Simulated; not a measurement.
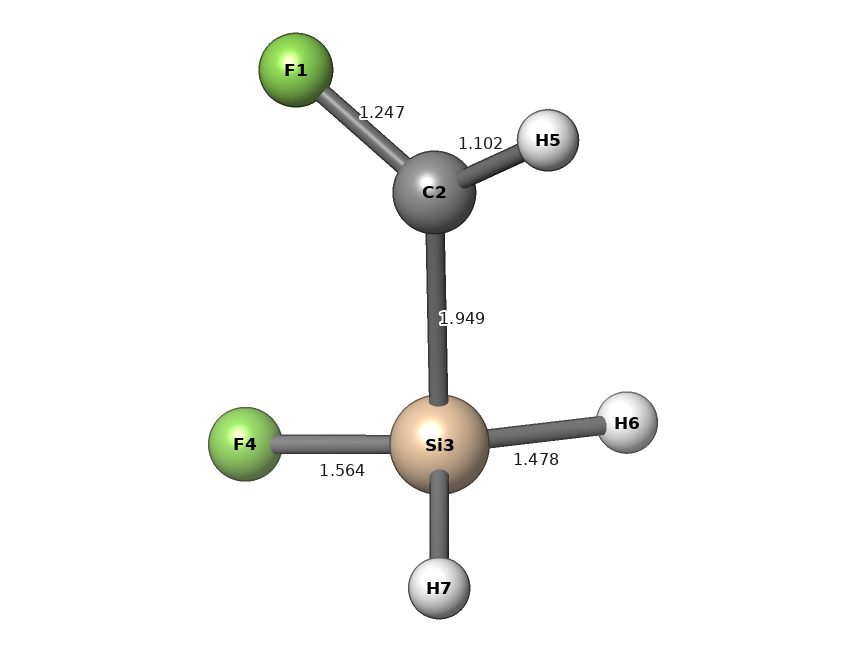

Bond lengths are marked in Å; every bond is drawn as one stick. State: charge +1, singlet. Computed geometry: PBE0-D4/def2-TZVP optimisation. No frequency run is at hand to confirm it as a minimum.

Q: Which of the marked bonds are single, double, triple or aromatic?

A: F1–C2 single; C2–Si3 single; C2–H5 single; Si3–F4 single; Si3–H6 single. This is one Lewis structure.

Q: Give the structure as SMILES.

A: F[CH+][SiH2]F

Timing: the PBE0-D4/def2-TZVP relaxation behind this (7 atoms in its input) took 24 s of wall time on 2 threads of Arm Neoverse V1. The host was shared, and the program was a development build.
